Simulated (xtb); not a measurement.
# GFN2-xTB run of CH4ClNOSi (SMILES O/C=N/[SiH2]Cl)

Aim: a structure relaxation of CH4ClNOSi. 

The calculation is run with xtb 6.7.1 later snapshot.

4 further runs of the same task are left out: 4 set aside as unsound or not needed.

### 1 Starting point

CH4ClNOSi: 9 atoms, total charge 0, spin state singlet. SMILES: `O/C=N/[SiH2]Cl`. All atoms were displaced at random from a relaxed shape. The run starts from this shape.

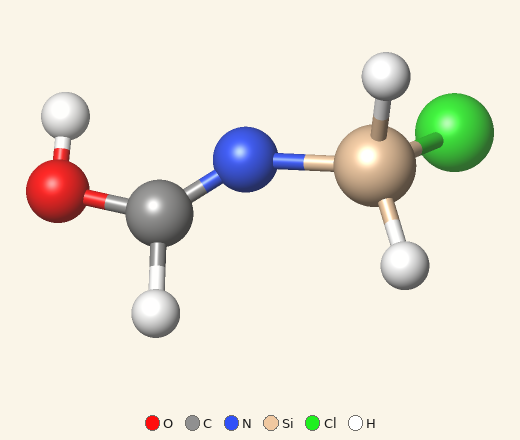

The structure, seen from a chosen angle (oxygen red, carbon grey, nitrogen blue, silicon light orange, chlorine green, hydrogen white).

### 2 A structure relaxation at GFN2-xTB

File mol.xyz:

```xyz
9

O      2.08193     0.89197    -1.08797
C      1.04109     0.11356    -0.71487
N      0.12032     0.31401     0.11226
Si    -1.31809    -0.42579     0.61635
Cl    -1.00940    -0.28122     2.66571
H      1.83290     1.71836    -0.68589
H      1.25301    -1.02937    -1.28185
H     -2.43269     0.43968     0.13516
H     -1.46912    -1.74220     0.20858
```

The run is started by

```console
xtb -o normal --gfn 2 -- mol.xyz | tee out.txt
```

The log of the run:

```text
* xtb version 6.7.1
[...]
          :  # basis functions                  36          :
[...]
          :  # electrons                        30          :
[...]
          :  Hamiltonian                  GFN2-xTB          :
[...]
          :  net charge                          0          :
          :  unpaired electrons                  0          :
[...]
   *** convergence criteria satisfied after 15 iterations ***
[...]
   *** GEOMETRY OPTIMIZATION CONVERGED AFTER 9 ITERATIONS ***
[...]
   *** convergence criteria satisfied after 3 iterations ***
[...]
         ::                     SUMMARY                     ::
         :::::::::::::::::::::::::::::::::::::::::::::::::::::
         :: total energy             -17.508758224447 Eh    ::
         :: gradient norm              0.000484218545 Eh/a0 ::
         :: HOMO-LUMO gap              3.811181244307 eV    ::
         ::.................................................::
         :: SCC energy               -17.647166131213 Eh    ::
         :: -> isotropic ES            0.046832970883 Eh    ::
         :: -> anisotropic ES          0.002110170386 Eh    ::
         :: -> anisotropic XC          0.003231592400 Eh    ::
         :: -> dispersion             -0.005679431138 Eh    ::
         :: repulsion energy           0.138407906766 Eh    ::
         :: add. restraining           0.000000000000 Eh    ::
         :: total charge               0.000000000000 e     ::
         :::::::::::::::::::::::::::::::::::::::::::::::::::::
[...]
        15        2.0000           -0.3965916             -10.7918 (HOMO)
        16                         -0.2565332              -6.9806 (LUMO)
[...]
     #   Z          covCN         q      C6AA      α(0)
     1   8          1.661    -0.338    19.686     5.990
     2   6          2.736     0.226    23.253     7.895
     3   7          1.734    -0.352    29.910     8.092
     4  14          3.511     0.506   100.010    19.328
     5  17          0.805    -0.258   107.233    15.841
     6   1          0.804     0.333     0.629     1.246
     7   1          0.924     0.031     2.569     2.507
     8   1          0.920    -0.072     4.681     3.384
     9   1          0.919    -0.076     4.805     3.428
[...]
molecular dipole:
                 x           y           z       tot (Debye)
 q only:        0.175       0.202      -0.853
   full:        0.239       0.097      -0.972       2.555
molecular quadrupole (traceless):
[...]
          | TOTAL ENERGY              -17.508758224447 Eh   |
          | GRADIENT NORM               0.000484218545 Eh/α |
          | HOMO-LUMO GAP               3.811181244307 eV   |
           -------------------------------------------------
[...]
```

Standard error:

```text
normal termination of xtb
```

It also wrote xtbopt.xyz:

```text
9
 energy: -17.508758224447 gnorm: 0.000484218545 xtb: 6.7.1
O            2.03443717034340        0.87495187195340       -1.07902731958845
C            1.06039625497019        0.03990624783845       -0.75934962857439
N            0.11432753203132        0.36476901553074       -0.00785454661265
Si          -1.27823309358532       -0.40873503342236        0.61679633364760
Cl          -1.06824691044342       -0.28878773414443        2.61412763181720
H            1.89092919516520        1.72872819927011       -0.63859196269384
H            1.20907111926929       -0.93107070314488       -1.24103195651442
H           -2.38378089570354        0.43467153898996        0.18378929781680
H           -1.47895037204712       -1.81543340287100        0.27862215070213
```

Wall time 0.1 s (1 thread of Arm Neoverse N1, shared host).

Step by step:

```
step  energy from the first frame kept (eV)
   0                                 0.0000
   1                                -0.5585
   2                                -0.6156
   3                                -0.6916
   4                                -0.6940
   5                                -0.6953
   6                                -0.6959
   7                                -0.6962
   8                                -0.6963
```

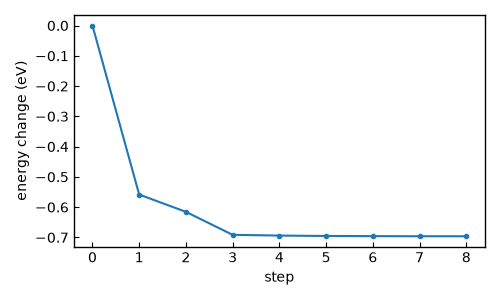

Energy along the run.

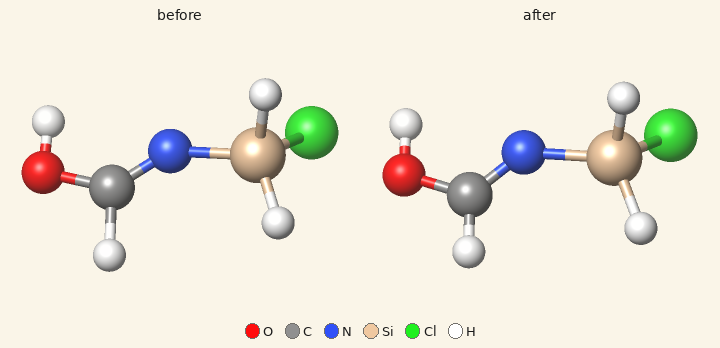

Before and after, at one scale.

After the run. Bond lengths: O1–C2 1.322 Å, C2–N3 1.251 Å, N3–Si4 1.711 Å, Si4–Cl5 2.012 Å, O1–H6 0.971 Å, C2–H7 1.094 Å, Si4–H8 1.456 Å, Si4–H9 1.461 Å. Some angles: O1–C2–N3 122.6°, C2–N3–Si4 135.8°, N3–Si4–Cl5 104.5°, O1–C2–H7 110.7°, N3–C2–H7 126.7°, C2–O1–H6 109.7°, N3–Si4–H8 104.3°, N3–Si4–H9 117.6°, Cl5–Si4–H8 109.9°, Cl5–Si4–H9 107.6°.

### 3 Results

Level: GFN2-xTB.

| quantity | value |
| --- | --- |
| total energy at the end | -17.50876 Eh |
| dipole moment | 2.56 D |
| HOMO energy | -10.79 eV |
| LUMO energy | -6.98 eV |
| HOMO–LUMO gap | 3.81 eV |
| dispersion energy | -14.91 kJ/mol |
| mean polarisability (D4 model) | 67.7 bohr³ |

What this shows: At the final geometry: Bond lengths: O1–C2 1.322 Å, C2–N3 1.251 Å, N3–Si4 1.711 Å, Si4–Cl5 2.012 Å, O1–H6 0.971 Å, C2–H7 1.094 Å, Si4–H8 1.456 Å, Si4–H9 1.461 Å. Some angles: O1–C2–N3 122.6°, C2–N3–Si4 135.8°, N3–Si4–Cl5 104.5°, O1–C2–H7 110.7°, N3–C2–H7 126.7°, C2–O1–H6 109.7°, N3–Si4–H8 104.3°, N3–Si4–H9 117.6°, Cl5–Si4–H8 109.9°, Cl5–Si4–H9 107.6°. The optimisation took 9 steps and changed the energy by -0.696 eV.
